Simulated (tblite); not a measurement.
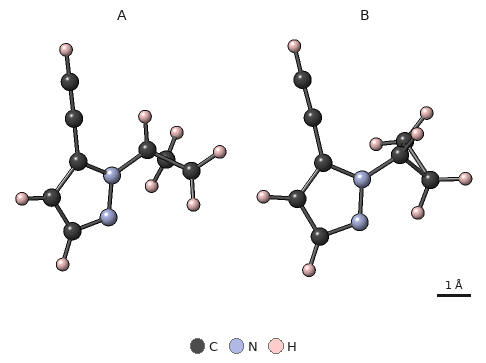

Two geometries of C8H8N2, drawn at one scale. One is the start of a relaxation, the other its converged end. Style: ball-and-stick. Shown at a tilt.

Method: tblite 0.8.0, GFN2-xTB geometry optimisation, gas phase. 

Which one is relaxed?

Structure A is the relaxed one. An H atom moves most after the best rigid fit: 1.42 Å. Largest moves by element: H 1.42 Å, C 0.66 Å, N 0.61 Å. Near-neighbour distances that change, for instance: C–H 1.124 → 1.079 Å, C–C 1.545 → 1.501 Å, C–C 1.438 → 1.402 Å, C–N 1.357 → 1.322 Å. Bond angles that change, for instance: N–C–H 121.3° → 111.6°, C–C–N 104.2° → 111.2°, C–C–H 112.4° → 119.2°. Groups turn about C–N by about 60°. The energy falls by 57.5 kJ/mol in 124 geometry steps. The run took 0.66 s on 1 thread of Intel(R) Xeon(R) 6975P-C (shared host).
